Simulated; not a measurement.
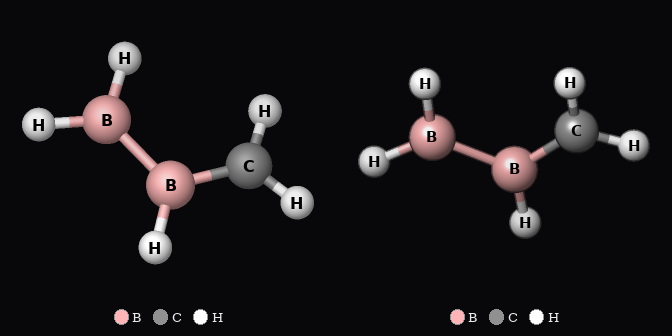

Both panels show the same species.

Charge −1, singlet. The geometry was computed by an optimisation with PBE0-D4/def2-TZVPD. No frequency run is at hand to confirm it as a minimum.

Question: Which formula does it have?

Answer: CH₅B₂⁻, 8 atoms: 1 carbon, 5 hydrogen and 2 boron.

Question: How many atoms are distinct by symmetry?

Answer: 8: 1 B, 1 B, 1 C, 1 H, 1 H, 1 H, 1 H, 1 H.

Timing: the PBE0-D4/def2-TZVPD relaxation behind this (8 atoms in its input) took 20 s (wall time) on 2 threads of Arm Neoverse V1. The host was shared with other jobs. The program was a development build.
